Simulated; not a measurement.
# The band structure of 1T-ZrS₂ bilayer

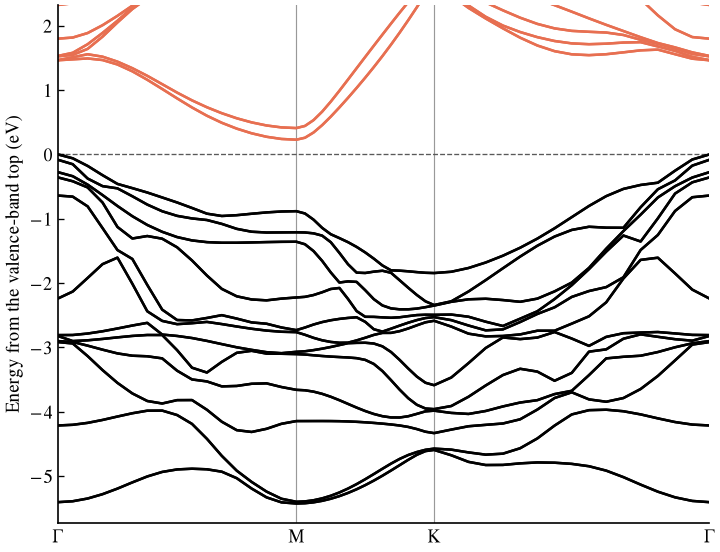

1T-ZrS₂ bilayer, a = 3.431 Å in the plane. The plot shows bands computed with PBE and spin–orbit coupling (a plane-wave cutoff of 420 eV and 12 × 12 × 1 k-points). Zero is the top of the valence band.

On the lines shown, the highest filled state is at Γ, the lowest empty one at M. The gap between them is 0.23 eV and indirect; the smallest vertical gap is 1.11 eV, at M. The uppermost set of filled bands, 12 in number, spans 5.4 eV on these lines. PBE as a rule gives too small a gap, so the measured one is probably larger.

| point | highest filled (eV) | lowest empty (eV) | difference (eV) |
| --- | --- | --- | --- |
| Γ | 0.00 | 1.46 | 1.46 |
| M | −0.88 | 0.23 | 1.11 |
| K | −1.84 | 2.66 | 4.50 |

Some of these levels lie outside the frame of the plot.

Measured cost: 2.2 min on 4 threads of Arm Neoverse N1, shared host (SCF and bands, PBE, spin-orbit, ZrS2, 6 atoms, k-mesh 12×12×1, cutoff 420 eV).
